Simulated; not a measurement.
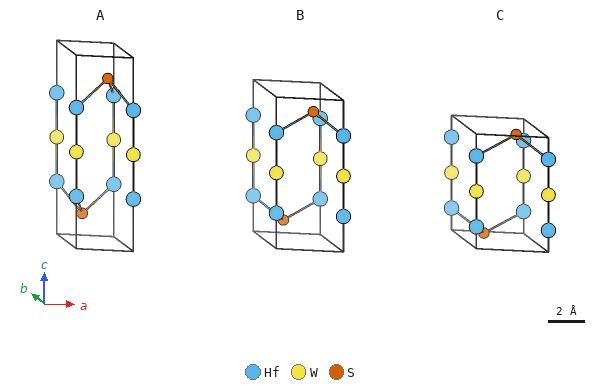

3 geometries from one relaxation of solid Hf2WS2 (a generated structure, set up in P-3m1) (coarse preliminary run), in shuffled order. Style: ball-and-stick. Shown: the cell of the calculation, slightly off an axis.

Method: DFT PBE, scalar-relativistic, plane waves, PAW. Set-up: plane-wave cutoff 420 eV; k-point mesh 6 × 6 × 4; occupations gaussian; smearing width 0.1 eV; no spin polarisation; cell and atoms relaxed; force threshold 0.04 eV/Å; at most 70 steps.

> Put them in the order of the run, from the start to the converged end.

C, B, A. They are steps 0, 7, 27, at +1830 meV per atom, +452 meV per atom relative to the last. After 21 accepted moves (27 points after the start) the energy has fallen by 1830 meV per atom. The largest force component goes from 7.1 to 0.0037 eV/Å. The pressure goes from 28.20 to 0.03 GPa. The line search rejected the trial steps at points 10, 20, 22 of the run, counted from 0. The SCF was repeated 3 times at an unchanged geometry on a basis and grid sized afresh for the cell, which shifted the energy by 148 meV per atom at most. The largest moves relative to the cell, 1.13 Å, are those of S atoms. By element the largest moves are S 1.13 Å, Hf 0.92 Å. W stays in place. The volume changes by +5.7 %, with a = b 4.175 → 3.304 Å (−20.9 %), c 6.804 → 11.483 Å (+68.8 %). Near-neighbour distances that change, for instance: Hf–Hf 2.594 → 6.215 Å, Hf–S 2.868 → 5.046 Å, S–S 2.464 → 3.664 Å, Hf–Hf 4.175 → 3.304 Å. Near contacts open: Hf–Hf (2.59 → 6.21 Å), Hf–S (2.87 → 5.05 Å). Bond angles that change, for instance: S–Hf–S 105.3° → 84.6°, Hf–S–Hf 105.3° → 84.6°, W–Hf–S 113.4° → 129.0°. The space group stays P-3m1 (No. 164). The run took 5.3 min on 1 thread of AMD EPYC 7R43 64-Core Processor (Zen 3), on a shared host, peak memory 0.49 GiB.
